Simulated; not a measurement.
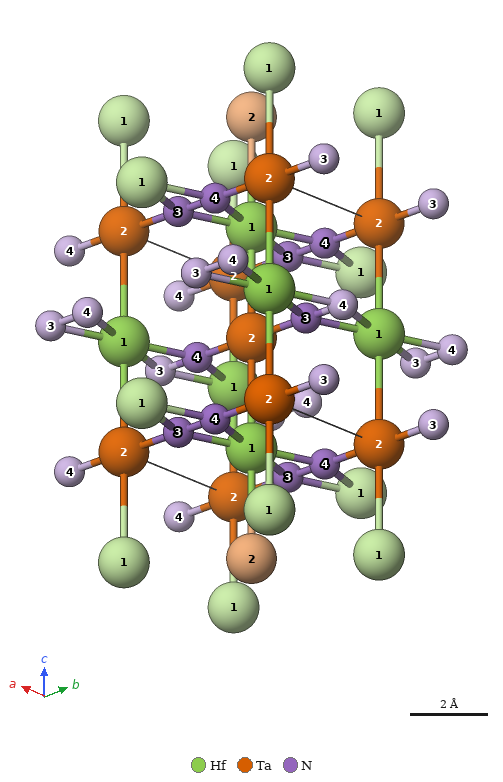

**Figure 1.** The structure (ball-and-stick view of the cell 2 times as large as that of the calculation, set on its symmetry axes, seen at an oblique angle; neighbours outside the cell are drawn fainter; atoms are numbered from 1 in the order of the input).

**Single-point calculation of HfTaN2**

System: HfTaN2 (4 atoms in the cell).
Method: DFT, PBE, plane waves, PAW, no spin polarisation.

The structure was made by a generator, so it may or may not be a known phase. Figures and captions count atoms from 1; the log counts them from 0 in places.

### The input
```yaml
crystal:
  lattice:
    - [-2.0878553283, 2.6038989606, 3.1207352621]
    - [2.0878553283, -2.6038989606, 3.1207352621]
    - [2.0878553283, 2.6038989606, -3.1207352621]
  atoms:
    - { symbol: Hf, position: [0.5, 0.5, 0.0] }
    - { symbol: Ta, position: [0.0, 0.0, 0.0] }
    - { symbol: "N", position: [0.3737203731, 0.0, 0.3737203731] }
    - { symbol: "N", position: [0.6262796269, 0.0, 0.6262796269] }
basis:
  ecutwfc: 420
kpoints:
  mp_grid: { grid: [7, 7, 7] }
hamiltonian:
  xc: pbe
scf:
  occupations: { method: gaussian, width: 0.1 }
output:
  forces: true
  eigenvalues: true
  stress: true
```

Launched with:
```bash
dft run input.yaml --threads 1 --pin off --max-ram 2560MiB --backend cpu --events-out ev --progress --plain --runs-dir out
```

### Log
```
Engine: dft, x86_64-unknown-linux-gnu
Pseudopotentials: kind: paw
Pseudopotential: Hf, paw, valence charge 26, recommended cutoff 420 eV (normal), Hf.paw
Pseudopotential: Ta, paw, valence charge 13, recommended cutoff 420 eV (normal), Ta.paw
Pseudopotential: N, paw, valence charge 5, recommended cutoff 420 eV (normal), N.paw
Functional definition: PBE
  parameter kappa = 0.804
  parameter beta = 0.06672455060314922
  exchange = pbe_x(kappa = kappa, mu = beta*pi^2/3)
  correlation = pbe_c(beta = beta)
Crystal: 4 atoms, lattice volume = 67.864 Å³
Basis set: ecut = 420 eV, 1365 PW (Γ), exchange–correlation on 64×64×64 points (8 copies of the dense FFT grid, shifted against one another)
Bands: 30, of which v1, the nominal top of the filled ones, is band 25 counted from 1 (24 counted from 0)
Symmetry: 8 space group operations
Space group: Immm (ITA 71), of the structure as read, at distance tolerance 4.1e-5 Å
k-points: 64 of 343
Non-local potential: Hf, projectors of the file, l = 0: 3, l = 1: 2, l = 2: 2, l = 3: 3
Non-local potential: Ta, projectors of the file, l = 0: 3, l = 1: 2, l = 2: 2, l = 3: 1
Non-local potential: N, projectors of the file, l = 0: 2, l = 1: 2, l = 2: 1
PAW form: soft (Blöchl's): semilocal exchange-correlation on the pseudo side does not see the compensation charge
PAW one-centre angular grid: Hf, 590 points (default); XC on 64 Gauss nodes
PAW one-centre angular grid: Ta, 590 points (default); XC on 64 Gauss nodes
PAW one-centre angular grid: N, 110 points (default); XC on 64 Gauss nodes
Initial density: superposition of atomic densities (neutral atoms: chi_scale 0, normalization atom), corrected by the library's trained network
Initial wavefunctions: pseudopotential atomic-orbital guess
Functional: x = pbe(κ = 0.804, μ = 0.2195149727645171), c = pbe(β = 0.06672455060314922)
SCF iter   1: F=—  HF=-26420.700968 eV  |F-HF|=—  |Δ(HF+E_count)|=         —  Δρ=1.17e-2  dr2=6.18e-2  ethr=1.77e-3  ⟨swp⟩=4.8  Hψ=7916  notcnv=0
preconditioner: auto → Kerker (q_TF=auto, 2.584 Å⁻¹)  [metal: Δε(μ)=0.038 eV  Ē_g=11.435 eV  σ=0.100 eV  W_gap=0.20  n_scr=16 (ndim 8)  ℏωp=25.9 eV  f_vac=0.000  D(μ)=3.13/eV (n_scr^D=24)]
SCF iter   2: F=—  HF=-26420.692671 eV  |F-HF|=—  |Δ(HF+E_count)|=   8.30e-3  Δρ=6.41e-3  dr2=1.78e-2  ethr=1.26e-4  ⟨swp⟩=1.1  Hψ=2439  notcnv=0
SCF iter   3: F=—  HF=-26420.690967 eV  |F-HF|=—  |Δ(HF+E_count)|=   1.70e-3  Δρ=1.63e-3  dr2=2.15e-3  ethr=3.62e-5  ⟨swp⟩=2.0  Hψ=2826  notcnv=0
SCF iter   4: F=—  HF=-26420.690497 eV  |F-HF|=—  |Δ(HF+E_count)|=   4.69e-4  Δρ=6.56e-4  dr2=3.63e-4  ethr=4.40e-6  ⟨swp⟩=2.0  Hψ=3370  notcnv=0
SCF iter   5: F=—  HF=-26420.690363 eV  |F-HF|=—  |Δ(HF+E_count)|=   1.34e-4  Δρ=3.42e-4  dr2=1.30e-4  ethr=7.41e-7  ⟨swp⟩=2.0  Hψ=3349  notcnv=0
SCF iter   6: F=—  HF=-26420.690340 eV  |F-HF|=—  |Δ(HF+E_count)|=   2.32e-5  Δρ=1.29e-4  dr2=1.73e-5  ethr=2.65e-7  ⟨swp⟩=2.0  Hψ=2122  notcnv=0
SCF iter   7: F=—  HF=-26420.690332 eV  |F-HF|=—  |Δ(HF+E_count)|=   7.48e-6  Δρ=4.43e-5  dr2=1.56e-6  ethr=3.53e-8  ⟨swp⟩=2.0  Hψ=2228  notcnv=0
SCF iter   8: F=-26420.690332 eV  HF=-26420.690332 eV  |F-HF|=3.56e-8  |Δ(HF+E_count)|=   1.50e-7  Δρ=8.90e-6  dr2=4.74e-8  ethr=2.04e-10  ⟨swp⟩=7.3  Hψ=8967  notcnv=0
SCF 1 converged in 8 iterations: F = -26420.690332 eV  dr2 = 4.74e-8
  greatest PAW one-centre occupation: 0.999 electrons in one spin orbital (limit 2), on the Ta atom at site 1 (counted from 0), in its partial waves of l = 0
SCF converged after 8 iterations
Free energy (F): -26420.690332 eV
Harris-Foulkes:  -26420.690332 eV  (|F-HF|=3.56e-8)
Internal energy: -26420.675094 eV  (E = F + TS)
E sigma→0 (E₀):  -26420.682713 eV
Entropy (-TS):   -0.015239 eV (-3.810 meV/atom)
Fermi energy:    13.193666 eV
--- Per-component energies (eV) ---
  E_band       = -320.840118
  E_kinetic    = 1047.593593
  E_local      = -7843.064392  (includes V_loc(G=0)·N_el)
  E_nonlocal   = -1137.411588
  E_hartree    = 3477.949781
  E_xc         = -634.495256
  E_vxc        = -617.490145  (∫ρ·V_xc dr)
  E_paw        = -15578.113616  (= ΣΔE_a)
  E_vpaw       = 1273.632437  (= ΣTr[D̂ρ^β])
  E_aug_tail   = 0.000324  (compensation charges beyond the density's cutoff)
  E_ewald      = -5753.133938
  E_smearing   = -0.015239  (= −TS)
  E_closure    = 0.000000  (closes the sum)
  Σ components = -26420.690332   (vs F -26420.690332, Δ=0.00e0)
--- Forces (eV/Å), atoms counted from 1 ---
  atom   1  Hf     0.00000000     0.00000000     0.00000000
  atom   2  Ta     0.00000000     0.00000000     0.00000000
  atom   3  N      0.00000000    -0.02155393     0.00000000
  atom   4  N      0.00000000     0.02155393     0.00000000
  max |Σ_I F_I| component: 5.21e-29 eV/Å
--- Stress (GPa, compression-positive) ---
        0.025943       0.000000       0.000000
        0.000000       0.310893       0.000000
        0.000000       0.000000       0.125316
  P = ⅓ Tr σ = 0.1541 GPa (1.541 kbar)
--- Band table (eV; the first three rows and the last of 64) ---
  k-point 0: bands = ["-55.1749", "-49.4432", "-22.0806", "-21.6380", "-21.5190", "-18.3883", "-18.0843", "-17.9990", "-8.7487", "0.4915", "0.5617", "0.5850", "0.6165", "0.6187", "0.6245", "0.6684", "2.2159", "3.5894", "6.9836", "7.0334", "8.1674", "9.0085", "9.2259", "11.9809", "12.2262", "16.3063", "16.5063", "16.5380", "17.2732", "17.9285"]
  k-point 1: bands = ["-55.1749", "-49.4431", "-22.0810", "-21.6400", "-21.5198", "-18.4296", "-18.0839", "-18.0017", "-8.5361", "0.4383", "0.5692", "0.5884", "0.6168", "0.6179", "0.6226", "0.6670", "1.4885", "4.4383", "6.3331", "6.6562", "8.6612", "9.2969", "9.6591", "12.1687", "12.5073", "15.6601", "16.0822", "16.5712", "17.0867", "17.3540"]
  k-point 2: bands = ["-55.1748", "-49.4427", "-22.0857", "-21.6455", "-21.5215", "-18.5125", "-18.0832", "-18.0036", "-8.0411", "0.1203", "0.5916", "0.5960", "0.6159", "0.6166", "0.6180", "0.6707", "0.8029", "5.0001", "5.7565", "6.1106", "9.7930", "9.9377", "10.6631", "12.6265", "12.9569", "14.0847", "15.6059", "16.3830", "16.8444", "17.1328"]
  k-point 63: bands = ["-55.1747", "-49.4429", "-22.0865", "-21.6436", "-21.5291", "-18.4314", "-18.0884", "-18.0037", "-8.5404", "0.5125", "0.5702", "0.5899", "0.6155", "0.6184", "0.6194", "0.6671", "1.9508", "3.8639", "6.2426", "6.2976", "8.8018", "10.9729", "11.1637", "11.4860", "14.0636", "15.1037", "15.1437", "16.0087", "16.2545", "16.7579"]
```

### Results in brief

| quantity | value |
| --- | --- |
| outcome | converged |
| space group (tolerance 0.01 Å) | Immm (71) |
| electrons treated | 49 |
| free energy | −26420.6903 eV |
| Fermi energy | 13.194 eV |
| gap on the k-point mesh | none (metallic) |
| pressure | 0.15 GPa |
| largest force (length of the vector) | 0.022 eV/Å |
| hardware | 1 thread of Intel Xeon @ 2.70GHz, 189 GiB of memory available, shared host |
| wall time | 7.8 s |
| peak memory | 0.43 GiB |

### Remarks

Settings chosen away from the usual ones: kpoints.mp_grid.grid set to [7, 7, 7] (from [14, 14, 14]). These settings are looser than, or depart from, a standard set-up, so the numbers are not reference values for this system. Spin–orbit coupling is left out, which matters for Hf and Ta. The cell holds an odd number of electrons but the run has no spin polarisation, so it comes out as a metal.
